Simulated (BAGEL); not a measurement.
# SiNHClF2 (SMILES [NH][Si](F)(F)Cl): UHF/cc-pVDZ (density fitting with qzvpp-jkfit)

What is the vertical doublet–quartet gap of SiNHClF2 at UHF/cc-pVDZ (density fitting with qzvpp-jkfit)? 

The results are computed with BAGEL 1.2.2.

2 further runs of the same task are left out: 2 that didn't finish.

## (1) The molecule

SiNHClF2: 6 atoms, total charge 0, spin state doublet. SMILES: `[NH][Si](F)(F)Cl`. The shape is that of a PBE0-D4/def2-TZVP optimisation. This is one conformer, not always the lowest.

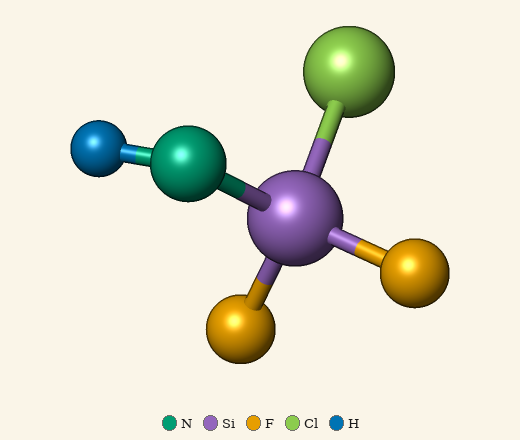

Viewed from a chosen angle; nitrogen teal, silicon purple, fluorine amber, chlorine green, hydrogen blue.

## (2) A single-point energy at UHF/cc-pVDZ (density fitting with qzvpp-jkfit)

hf.json

```json
{ "bagel": [

{
  "title": "molecule",
  "basis": "cc-pvdz.json",
  "df_basis": "qzvpp-jkfit",
  "angstrom": true,
  "geometry": [
    { "atom": "N", "xyz": [       0.109700,       0.566300,       1.248600 ] },
    { "atom": "Si", "xyz": [       0.180200,      -0.228500,      -0.277000 ] },
    { "atom": "F", "xyz": [      -0.800000,      -1.460700,      -0.382700 ] },
    { "atom": "F", "xyz": [       1.631800,      -0.788700,      -0.495900 ] },
    { "atom": "Cl", "xyz": [      -0.242400,       1.107700,      -1.728900 ] },
    { "atom": "H", "xyz": [      -0.837300,       0.739800,       1.589700 ] }
  ]
},

{ "title": "uhf", "nopen": 1 },

{ "title": "print", "file": "orbitals.molden", "orbitals": true }

]}
```

The basis set cc-pVDZ is read from a file made from the Basis Set Exchange's data (not shown).

Launch:

```sh
$ BAGEL_NUM_THREADS=1 BAGEL hf.json > hf.out
```

Log:

```text
* using 1 threads per process

  ===============================================================
  ===============================================================

  *** Geometry ***

  { "atom" : "N", "xyz" : [      0.207303,      1.070152,      2.359512 ] },
  { "atom" : "Si", "xyz" : [      0.340529,     -0.431802,     -0.523454 ] },
  { "atom" : "F", "xyz" : [     -1.511781,     -2.760323,     -0.723198 ] },
  { "atom" : "F", "xyz" : [      3.083655,     -1.490427,     -0.937115 ] },
  { "atom" : "Cl", "xyz" : [     -0.458070,      2.093250,     -3.267147 ] },
  { "atom" : "H", "xyz" : [     -1.582268,      1.398019,      3.004098 ] },

  Number of auxiliary basis functions:      505

  Since a DF basis is specified, we compute 2- and 3-index integrals:
    o Being stored without compression. Storage requirement is 0.028 GB

  Number of basis functions:       83
  Number of electrons      :       57

    * METHOD: MOLECULE                             0.22

  *** Open-shell HF ***

  === Nuclear Repulsion ===
   306.7587697514

      * DIIS with orbital gradients will be used.

  === UHF iteration (cc-pvdz.json) ===
      0      -1002.24441147          0.03021184           0.14
      1      -1002.42224347          0.01862205           0.14
      2      -1002.47574644          0.01061435           0.14
      3      -1002.50153618          0.00103351           0.14
      4      -1002.50220356          0.00049384           0.15
      5      -1002.50241168          0.00031384           0.14
      6      -1002.50256439          0.00024035           0.14
      7      -1002.50267343          0.00019503           0.14
      8      -1002.50279294          0.00013822           0.14
      9      -1002.50286300          0.00008575           0.14
     10      -1002.50288739          0.00004500           0.14
     11      -1002.50289154          0.00001890           0.14
     12      -1002.50289210          0.00000873           0.14
     13      -1002.50289219          0.00000470           0.14
     14      -1002.50289223          0.00000319           0.14
     15      -1002.50289225          0.00000249           0.14
     16      -1002.50289226          0.00000197           0.14
     17      -1002.50289227          0.00000166           0.14
     18      -1002.50289227          0.00000148           0.14
     19      -1002.50289228          0.00000113           0.14
     20      -1002.50289228          0.00000061           0.14
     21      -1002.50289228          0.00000033           0.14
     22      -1002.50289228          0.00000018           0.14
     23      -1002.50289228          0.00000010           0.14
     24      -1002.50289228          0.00000007           0.14
     25      -1002.50289228          0.00000005           0.14
     26      -1002.50289228          0.00000004           0.14
     27      -1002.50289228          0.00000004           0.14
     28      -1002.50289228          0.00000003           0.14
     29      -1002.50289228          0.00000003           0.14
     30      -1002.50289228          0.00000002           0.14
     31      -1002.50289228          0.00000001           0.14
    * SCF iteration converged.

    * S^2 (UHF) is 0.7570

    * Permanent dipole moment:
           (    0.667962,    -0.310881,    -0.367558) a.u.

    * METHOD: UHF                                  4.59

    * METHOD: PRINT                                0.01

  ===============================================================
```

It took 5.1 s on 1 thread of Arm Neoverse V2, shared host; peak memory 0.12 GiB.

## (3) The quartet

input.json

```json
{ "bagel" : [

{
  "title" : "molecule",
  "basis" : "cc-pvdz.json",
  "df_basis" : "qzvpp-jkfit",
  "angstrom" : true,
  "geometry" : [
    { "atom" : "N", "xyz" : [       0.109700,       0.566300,       1.248600 ] },
    { "atom" : "Si", "xyz" : [       0.180200,      -0.228500,      -0.277000 ] },
    { "atom" : "F", "xyz" : [      -0.800000,      -1.460700,      -0.382700 ] },
    { "atom" : "F", "xyz" : [       1.631800,      -0.788700,      -0.495900 ] },
    { "atom" : "Cl", "xyz" : [      -0.242400,       1.107700,      -1.728900 ] },
    { "atom" : "H", "xyz" : [      -0.837300,       0.739800,       1.589700 ] }
  ]
},

{
  "title" : "uhf",
  "nopen" : 3
},

{
  "title" : "print",
  "file" : "orbitals.molden",
  "orbitals" : true
}

]}
```

The basis set cc-pVDZ is read from a file made from the Basis Set Exchange's data (not shown).

Launch:

```sh
$ BAGEL_NUM_THREADS=1 BAGEL input.json > input.out
```

Log:

```text
* using 1 threads per process

  ===============================================================
  ===============================================================

  *** Geometry ***

  { "atom" : "N", "xyz" : [      0.207303,      1.070152,      2.359512 ] },
  { "atom" : "Si", "xyz" : [      0.340529,     -0.431802,     -0.523454 ] },
  { "atom" : "F", "xyz" : [     -1.511781,     -2.760323,     -0.723198 ] },
  { "atom" : "F", "xyz" : [      3.083655,     -1.490427,     -0.937115 ] },
  { "atom" : "Cl", "xyz" : [     -0.458070,      2.093250,     -3.267147 ] },
  { "atom" : "H", "xyz" : [     -1.582268,      1.398019,      3.004098 ] },

  Number of auxiliary basis functions:      505

  Since a DF basis is specified, we compute 2- and 3-index integrals:
    o Being stored without compression. Storage requirement is 0.028 GB

  Number of basis functions:       83
  Number of electrons      :       57

    * METHOD: MOLECULE                             0.22

  *** Open-shell HF ***

  === Nuclear Repulsion ===
   306.7587697514

      * DIIS with orbital gradients will be used.

  === UHF iteration (cc-pvdz.json) ===
      0      -1001.90800506          0.02846472           0.13
      1      -1002.08995413          0.02072466           0.13
      2      -1002.16303809          0.01246717           0.13
      3      -1002.20740280          0.00233237           0.13
      4      -1002.21973721          0.00154263           0.15
      5      -1002.22519901          0.00096702           0.13
      6      -1002.22865972          0.00073546           0.13
      7      -1002.23012974          0.00045298           0.13
      8      -1002.23111456          0.00026592           0.13
      9      -1002.23140948          0.00020233           0.13
     10      -1002.23157004          0.00011640           0.13
     11      -1002.23158919          0.00008921           0.13
     12      -1002.23160598          0.00003045           0.13
     13      -1002.23160778          0.00000951           0.13
     14      -1002.23160804          0.00000388           0.13
     15      -1002.23160807          0.00000227           0.13
     16      -1002.23160809          0.00000102           0.13
     17      -1002.23160809          0.00000054           0.13
     18      -1002.23160810          0.00000030           0.13
     19      -1002.23160810          0.00000016           0.13
     20      -1002.23160810          0.00000009           0.13
     21      -1002.23160810          0.00000004           0.14
     22      -1002.23160810          0.00000003           0.13
     23      -1002.23160810          0.00000002           0.13
     24      -1002.23160810          0.00000001           0.13
     25      -1002.23160810          0.00000001           0.14
    * SCF iteration converged.

    * S^2 (UHF) is 3.7606

    * Permanent dipole moment:
           (   -0.917757,    -0.150697,     0.189888) a.u.

    * METHOD: UHF                                  3.65

    * METHOD: PRINT                                0.01

  ===============================================================
```

Run time: 4.2 s. Hardware: 1 thread of Arm Neoverse V2, shared host; peak memory 0.12 GiB.

## (4) Outcome

At UHF/cc-pVDZ (density fitting with qzvpp-jkfit):

| quantity | value |
| --- | --- |
| doublet: total energy | -1002.50289 Eh |
| doublet: dipole moment | 2.09 D |
| doublet: ⟨S²⟩ | 0.757 |
| quartet: total energy | -1002.23161 Eh |
| quartet: dipole moment | 2.41 D |
| quartet: ⟨S²⟩ | 3.761 |
| vertical energy of the quartet above the doublet | 7.382 eV |

In words: At this shape the quartet lies 7.38 eV (170 kcal/mol) above the doublet.
